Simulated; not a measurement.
# Layer-resolved density of states of three layers of 1T-SnSe₂

The density of states of three layers of 1T-SnSe₂, projected onto the atoms of each layer (PBE-D3(BJ), 12 × 12 k-points in the plane). Symbols along the top name the layers, the dashed line is the valence edge. The brightest or darkest 1 % of values share one colour.

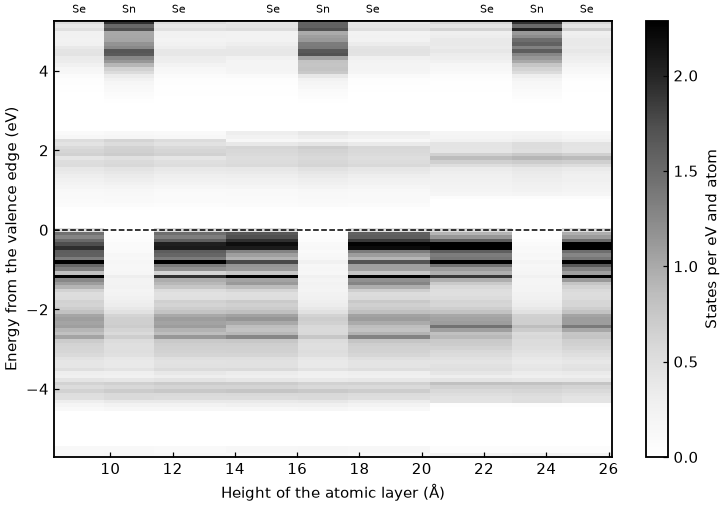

On this mesh of k-points the gap is 0.47 eV, and no layer has states in it. In the top 1 eV of the valence band the Se layers at 9.0, 12.2, 22.1 and 25.3 Å have the most states per atom (1.61 per eV), in the lowest 1 eV of the conduction band the Sn layers at 10.6 and 16.8 Å (0.19). Spin–orbit coupling is left out.

Unless a measurement is named, the values are calculated.

The run (SCF, bands and DOS, PBE-D3(BJ), SnSe2, 9 atoms, k-mesh 12×12×1, cutoff 420 eV) took 60 s on 4 threads of Arm Neoverse V1, shared host.
